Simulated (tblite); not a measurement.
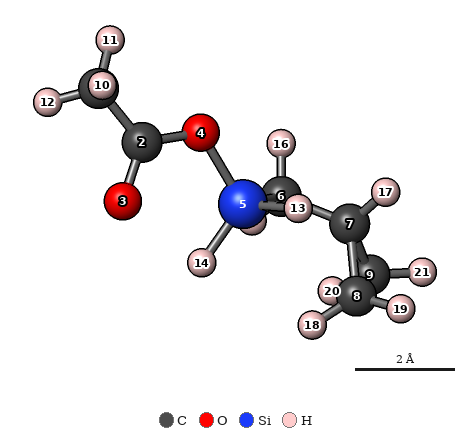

Fig. 1: The structure as given in the input (ball-and-stick view, seen at a tilt; atoms are numbered from 1 in the order of the input). Bond lengths as drawn: C–C 1.48 to 1.53 Å, C–H 1.09 to 1.12 Å, C–O 1.29 to 1.39 Å, C–Si 1.87 Å, H–Si 1.45 to 1.48 Å and O–Si 1.74 Å.

**Run report: C₆H₁₂O₂Si, geometry relaxation**

System: C₆H₁₂O₂Si, SMILES CC(=O)O[SiH2]CC1CC1.
Method: GFN2-xTB geometry optimisation, gas phase (tblite 0.8.0).

It belongs to a series of runs on one base structure; here: H on Si replaced by OCOCH3.

## Input file
```
{"job": {"kind": "relax", "xc": "GFN2-xTB", "basis": "xTB"}, "charge": 0, "multiplicity": 1}
C      4.362500     0.245300     0.328700
C      2.967100    -0.230100     0.232600
O      2.768700    -1.465500     0.525800
O      1.890300     0.573700    -0.134400
Si     0.335500    -0.215400    -0.156400
C     -1.017700     0.911000     0.461300
C     -2.169500     0.743900    -0.483500
C     -2.774600    -0.655200    -0.619700
C     -3.502400     0.445900     0.110300
H      4.939300    -0.201800    -0.511500
H      4.453800     1.354100     0.317000
H      4.798900    -0.155700     1.243200
H      0.053700    -0.449100    -1.588000
H      0.321600    -1.458800     0.598800
H     -1.296200     0.710300     1.514500
H     -0.608900     1.934800     0.453700
H     -2.056300     1.233300    -1.464600
H     -2.342500    -1.492200    -0.058100
H     -3.200500    -0.910000    -1.597900
H     -3.554600     0.322000     1.218200
H     -4.377100     0.931100    -0.390400
```

The first line tells a small driver script what to run in tblite; the rest is the geometry in Å.

Machine: 1 CPU thread, shared host.

Command:
```bash
OMP_NUM_THREADS=1 python <driver script> task.json out
```

## Output
```
step      E/eV     max force
  0    -784.52605    4.863
  1    -784.85481    4.665
  2    -785.02852    1.045
  3    -785.08575    0.904
  4    -785.15455    0.539
  5    -785.17983    0.584
  6    -785.22793    0.395
  7    -785.24933    0.417
  8    -785.27896    0.412
  9    -785.30352    0.360
 10    -785.32423    0.284
 11    -785.33734    0.272
 12    -785.34859    0.232
 13    -785.36110    0.273
 14    -785.37294    0.232
 15    -785.38054    0.200
 16    -785.38544    0.151
 17    -785.38970    0.157
 18    -785.39421    0.149
 19    -785.39887    0.156
 20    -785.40309    0.136
 21    -785.40697    0.149
 22    -785.41131    0.183
 23    -785.41645    0.193
 24    -785.42181    0.166
 25    -785.42700    0.161
 26    -785.43196    0.165
 27    -785.43607    0.159
 28    -785.43885    0.108
 29    -785.44063    0.082
 30    -785.44212    0.081
 31    -785.44361    0.113
 32    -785.44492    0.098
 33    -785.44603    0.061
 34    -785.44726    0.102
 35    -785.44888    0.117
 36    -785.45076    0.092
 37    -785.45246    0.116
 38    -785.45357    0.115
 39    -785.45477    0.099
 40    -785.45606    0.091
 41    -785.45852    0.123
 42    -785.45979    0.107
 43    -785.46199    0.118
 44    -785.46417    0.132
 45    -785.46699    0.132
 46    -785.46972    0.168
 47    -785.47253    0.153
 48    -785.47537    0.103
 49    -785.47816    0.098
 50    -785.48065    0.125
 51    -785.48313    0.170
 52    -785.48614    0.157
 53    -785.48962    0.189
 54    -785.49202    0.365
 55    -785.49515    0.110
 56    -785.49674    0.092
 57    -785.49787    0.077
 58    -785.49910    0.077
 59    -785.50021    0.074
 60    -785.50105    0.074
 61    -785.50167    0.065
 62    -785.50220    0.053
 63    -785.50264    0.050
 64    -785.50297    0.047
 65    -785.50323    0.048
 66    -785.50350    0.039
 67    -785.50382    0.045
 68    -785.50417    0.050
 69    -785.50462    0.087
 70    -785.50522    0.098
 71    -785.50600    0.098
 72    -785.50674    0.054
 73    -785.50730    0.054
 74    -785.50767    0.045
 75    -785.50818    0.049
 76    -785.50893    0.061
 77    -785.50987    0.063
 78    -785.51071    0.054
 79    -785.51141    0.063
 80    -785.51216    0.088
 81    -785.51321    0.103
 82    -785.51457    0.127
 83    -785.51604    0.079
 84    -785.51714    0.201
 85    -785.51861    0.089
 86    -785.52005    0.090
 87    -785.52139    0.072
 88    -785.52204    0.047
 89    -785.52262    0.053
 90    -785.52326    0.083
 91    -785.52415    0.098
 92    -785.52522    0.112
 93    -785.52581    0.059
 94    -785.52620    0.114
 95    -785.52657    0.054
 96    -785.52701    0.038
 97    -785.52769    0.066
 98    -785.52794    0.038
 99    -785.52842    0.041
100    -785.52885    0.042
101    -785.52938    0.046
102    -785.52985    0.045
103    -785.53029    0.043
104    -785.53066    0.043
105    -785.53097    0.047
106    -785.53123    0.035
107    -785.53148    0.027
108    -785.53166    0.056
109    -785.53186    0.038
110    -785.53212    0.042
111    -785.53253    0.030
112    -785.53274    0.052
113    -785.53297    0.037
114    -785.53318    0.039
115    -785.53342    0.036
116    -785.53366    0.030
117    -785.53391    0.032
118    -785.53417    0.044
119    -785.53444    0.040
120    -785.53469    0.036
121    -785.53492    0.031
122    -785.53513    0.033
123    -785.53536    0.037
124    -785.53561    0.040
125    -785.53583    0.032
126    -785.53602    0.029
127    -785.53623    0.036
128    -785.53650    0.052
129    -785.53683    0.063
130    -785.53718    0.043
131    -785.53753    0.049
132    -785.53791    0.051
133    -785.53840    0.067
134    -785.53907    0.081
135    -785.53987    0.069
136    -785.54073    0.081
137    -785.54172    0.074
138    -785.54271    0.072
139    -785.54360    0.068
140    -785.54431    0.049
141    -785.54488    0.049
142    -785.54522    0.046
143    -785.54560    0.040
144    -785.54626    0.044
145    -785.54671    0.047
146    -785.54737    0.042
147    -785.54794    0.048
148    -785.54850    0.046
149    -785.54907    0.065
150    -785.54959    0.083
151    -785.54992    0.115
152    -785.55080    0.054
153    -785.55151    0.039
154    -785.55203    0.039
155    -785.55230    0.041
156    -785.55248    0.028
157    -785.55263    0.024
158    -785.55275    0.027
159    -785.55282    0.030
160    -785.55287    0.022
161    -785.55291    0.015
162    -785.55296    0.014
163    -785.55303    0.018
164    -785.55313    0.022
165    -785.55329    0.028
166    -785.55349    0.028
167    -785.55372    0.038
168    -785.55396    0.035
169    -785.55418    0.033
170    -785.55434    0.030
171    -785.55447    0.030
172    -785.55459    0.053
173    -785.55469    0.023
174    -785.55480    0.020
175    -785.55491    0.034
176    -785.55500    0.039
177    -785.55511    0.039
178    -785.55523    0.032
179    -785.55535    0.026
180    -785.55548    0.025
181    -785.55562    0.028
182    -785.55575    0.025
183    -785.55584    0.018
184    -785.55591    0.027
185    -785.55597    0.028
186    -785.55604    0.032
187    -785.55611    0.023
188    -785.55616    0.021
189    -785.55618    0.010
190    -785.55620    0.010
```

## Trajectory as extended XYZ (Å, eV, eV/Å), 5 of the 191 frames kept, from step=0 to step=190
```
21
Properties=species:S:1:pos:R:3:forces:R:3 step=0 energy=-784.52605
C     4.3625    0.2453    0.3287    0.4300   1.1610  -0.5580
C     2.9671   -0.2301    0.2326   -2.7300  -3.9620   0.7070
O     2.7687   -1.4655    0.5258    0.3870   4.6020  -1.2530
O     1.8903    0.5737   -0.1344    1.4440  -2.1120   0.9060
Si    0.3355   -0.2154   -0.1564    1.2480  -0.3810  -0.4900
C    -1.0177    0.9110    0.4613    0.6730   0.8190   0.5420
C    -2.1695    0.7439   -0.4835   -0.1160  -0.8560  -0.2320
C    -2.7746   -0.6552   -0.6197   -0.2090   0.3980  -0.0610
C    -3.5024    0.4459    0.1103   -0.8150   0.2530   0.0420
H     4.9393   -0.2018   -0.5115   -0.3950   0.4150   0.4350
H     4.4538    1.3541    0.3170   -0.0660  -0.7660  -0.1070
H     4.7989   -0.1557    1.2432   -0.0950   0.0650  -0.0400
H     0.0537   -0.4491   -1.5880    0.3920   0.0170   0.1790
H     0.3216   -1.4588    0.5988    0.0430   0.0470   0.0000
H    -1.2962    0.7103    1.5145   -0.0090   0.0160  -0.6540
H    -0.6089    1.9348    0.4537   -0.5210  -0.0600  -0.0390
H    -2.0563    1.2333   -1.4646   -0.2730   0.1400   0.8360
H    -2.3425   -1.4922   -0.0581   -0.3620   0.5440  -0.3240
H    -3.2005   -0.9100   -1.5979    0.4370  -0.0690   0.4840
H    -3.5546    0.3220    1.2182   -0.1140   0.4420  -1.1350
H    -4.3771    0.9311   -0.3904    0.6510  -0.7130   0.7610
21
Properties=species:S:1:pos:R:3:forces:R:3 step=48 energy=-785.47537
C     4.1865    0.4189    0.3904    0.0120   0.0350  -0.0210
C     2.9778   -0.4598    0.2227    0.0430  -0.0490   0.0680
O     3.0022   -1.6512    0.0686    0.0650   0.0230  -0.0460
O     1.8427    0.2228    0.2558    0.0270  -0.0670  -0.0190
Si    0.4127   -0.5076   -0.1850   -0.0120   0.0540   0.0250
C    -0.8520    0.8017    0.3326   -0.0700   0.0310  -0.0230
C    -2.1044    0.6874   -0.5036   -0.0500   0.0360   0.0200
C    -2.9010   -0.5831   -0.5521    0.0990   0.0080  -0.0250
C    -3.4495    0.6208    0.1463   -0.0640   0.0350   0.0100
H     4.8691    0.2492   -0.4387    0.0150  -0.0250  -0.0050
H     3.8696    1.4556    0.4068    0.0560   0.0790   0.0350
H     4.7125    0.1742    1.3109   -0.0560  -0.0400  -0.0060
H     0.4848   -0.6763   -1.6335    0.0020  -0.0630  -0.0240
H     0.2062   -1.7658    0.5230    0.0320  -0.0040  -0.0200
H    -1.0979    0.6857    1.3904   -0.0380  -0.0410  -0.0500
H    -0.4529    1.8119    0.2242    0.0350  -0.0270   0.0020
H    -2.0460    1.2362   -1.4368    0.0080  -0.0330   0.0250
H    -2.5812   -1.4150    0.0527    0.0500  -0.0180   0.0120
H    -3.3323   -0.8732   -1.4978   -0.0250  -0.0200   0.0190
H    -3.4796    0.5933    1.2241   -0.0420   0.0340   0.0400
H    -4.2761    1.1460   -0.3015   -0.0880   0.0500  -0.0180
21
Properties=species:S:1:pos:R:3:forces:R:3 step=95 energy=-785.52657
C     4.1934    0.4535    0.5113   -0.0010  -0.0070  -0.0190
C     3.0542   -0.3856   -0.0006   -0.0350   0.0400   0.0120
O     3.1758   -1.4380   -0.5648    0.0160  -0.0430  -0.0190
O     1.8671    0.1553    0.2401   -0.0110   0.0150   0.0190
Si    0.4499   -0.5546   -0.2724    0.0100   0.0010   0.0210
C    -0.8536    0.6905    0.3270    0.0090  -0.0170  -0.0100
C    -2.0981    0.5788   -0.5150    0.0110  -0.0510  -0.0100
C    -3.0173   -0.5882   -0.3295   -0.0320   0.0050  -0.0080
C    -3.4590    0.7894    0.0705   -0.0050  -0.0180   0.0200
H     5.0382    0.3725   -0.1657    0.0320  -0.0100  -0.0160
H     3.8840    1.4885    0.6175   -0.0090  -0.0040   0.0120
H     4.4984    0.0695    1.4827   -0.0100   0.0010   0.0250
H     0.4902   -0.6824   -1.7267    0.0150   0.0310   0.0060
H     0.3022   -1.8640    0.3592    0.0150   0.0100   0.0050
H    -1.1111    0.4997    1.3697    0.0130  -0.0100  -0.0020
H    -0.4775    1.7147    0.2813    0.0190  -0.0050  -0.0100
H    -1.9528    0.9156   -1.5327   -0.0140   0.0140  -0.0480
H    -2.7819   -1.2940    0.4533   -0.0120   0.0350  -0.0200
H    -3.4698   -1.0410   -1.1985    0.0120  -0.0010   0.0100
H    -3.5367    1.0057    1.1249    0.0060   0.0260   0.0100
H    -4.2045    1.2859   -0.5321   -0.0290  -0.0130   0.0240
21
Properties=species:S:1:pos:R:3:forces:R:3 step=142 energy=-785.54522
C     4.2054    0.3773    0.6500    0.0020  -0.0150  -0.0040
C     3.0728   -0.3497   -0.0231    0.0060  -0.0320   0.0180
O     3.1974   -1.3302   -0.7070    0.0000   0.0430   0.0090
O     1.8879    0.1932    0.2211   -0.0100   0.0120   0.0130
Si    0.5100   -0.4432   -0.4753   -0.0010   0.0230  -0.0220
C    -0.8539    0.6973    0.1920    0.0160  -0.0040  -0.0110
C    -2.1567    0.4728   -0.5343    0.0130   0.0040  -0.0200
C    -3.0810   -0.6326   -0.1289    0.0180  -0.0100  -0.0110
C    -3.4709    0.7957    0.1116    0.0240  -0.0010   0.0080
H     5.1425    0.1322    0.1567   -0.0240   0.0180   0.0180
H     4.0241    1.4489    0.6303    0.0090  -0.0260  -0.0010
H     4.2606    0.0558    1.6899   -0.0260   0.0100  -0.0360
H     0.6588   -0.3291   -1.9247   -0.0120  -0.0080   0.0040
H     0.3669   -1.8325   -0.0533   -0.0340   0.0020   0.0110
H    -1.0009    0.5421    1.2620   -0.0190  -0.0210  -0.0150
H    -0.5591    1.7428    0.0695    0.0050   0.0010   0.0090
H    -2.0849    0.6694   -1.5970   -0.0060  -0.0130  -0.0090
H    -2.8109   -1.2360    0.7239    0.0220   0.0140   0.0100
H    -3.5985   -1.1842   -0.8990    0.0030   0.0040   0.0040
H    -3.4629    1.1568    1.1287    0.0020   0.0050   0.0110
H    -4.2557    1.2249   -0.4935    0.0110  -0.0070   0.0140
21
Properties=species:S:1:pos:R:3:forces:R:3 step=190 energy=-785.55620
C     4.1310    0.2775    0.7938    0.0000   0.0070  -0.0030
C     3.0553   -0.3356   -0.0588   -0.0040  -0.0080  -0.0030
O     3.2250   -1.2186   -0.8551   -0.0020   0.0020   0.0010
O     1.8622    0.2020    0.1575   -0.0020   0.0000   0.0020
Si    0.5171   -0.3345   -0.6691    0.0040   0.0000   0.0030
C    -0.8395    0.7882    0.0315   -0.0010   0.0010   0.0010
C    -2.1828    0.4453   -0.5595    0.0010   0.0100   0.0000
C    -2.9868   -0.6740    0.0236    0.0020  -0.0050   0.0010
C    -3.4429    0.7446    0.1949   -0.0040  -0.0010   0.0010
H     5.0928   -0.1652    0.5553    0.0060  -0.0040  -0.0030
H     4.1579    1.3510    0.6225    0.0000   0.0040  -0.0020
H     3.8938    0.1095    1.8418   -0.0040  -0.0020   0.0070
H     0.7291   -0.1260   -2.0989    0.0010  -0.0010  -0.0020
H     0.3027   -1.7436   -0.3532    0.0020  -0.0020   0.0010
H    -0.8915    0.6934    1.1175   -0.0060  -0.0020  -0.0020
H    -0.6123    1.8367   -0.1765    0.0000   0.0010  -0.0060
H    -2.2212    0.5576   -1.6358    0.0030   0.0030  -0.0020
H    -2.5861   -1.1839    0.8860   -0.0020  -0.0050   0.0040
H    -3.5450   -1.3168   -0.6393    0.0020  -0.0040  -0.0040
H    -3.3550    1.1897    1.1745    0.0010   0.0040   0.0030
H    -4.3127    1.0745   -0.3530    0.0030   0.0020   0.0030
```

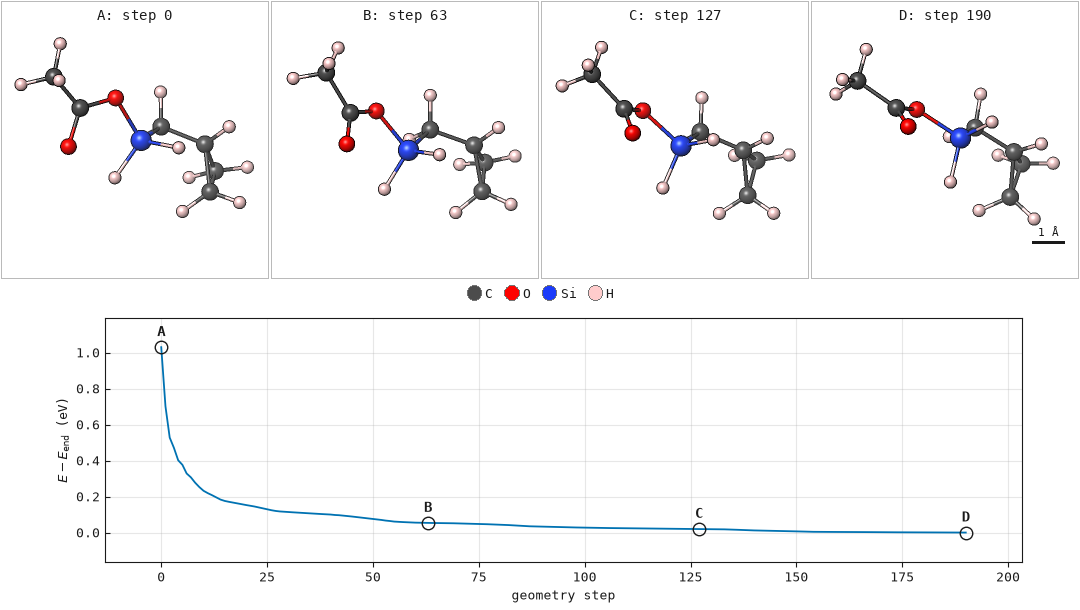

Fig. 2: Frames of the relaxation (ball-and-stick view, seen at a tilt) above the curves, on which the letters mark them (steps are counted from 0).

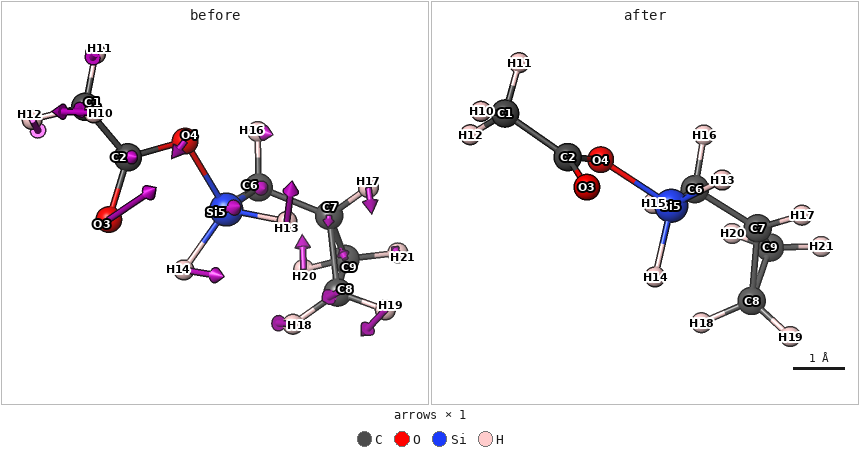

Fig. 3: Before (left) and after (right) the relaxation, at one scale (ball-and-stick view, seen at a tilt). The pink arrows give the displacements, at true length. The energy falls by 1.030 eV in 190 geometry steps. The largest force component goes from 4.6 to 0.01 eV/Å. O3 moves most after the best rigid fit: 1.65 Å. By element the largest moves are O 1.65 Å, H 1.18 Å, C 0.61 Å, Si 0.59 Å. Among the contacts that change: C2–O3 1.285 → 1.201 Å, O4–Si5 1.744 → 1.667 Å, C2–O4 1.393 → 1.326 Å, C9–H20 1.116 → 1.080 Å. Among the angles that change: C1–C2–O4 124.2° → 112.7°, O4–Si5–C6 111.7° → 101.7°, C1–C2–O3 116.1° → 125.1°. (Atoms are counted from 1 in the order of the input.)

## Key numbers

```tsv
quantity	value
outcome	converged
total energy	−785.5562 eV
wall time	2.6 s
peak memory	0.18 GiB
```

Hardware used: one thread of Arm Neoverse N1. The machine was shared with other jobs.
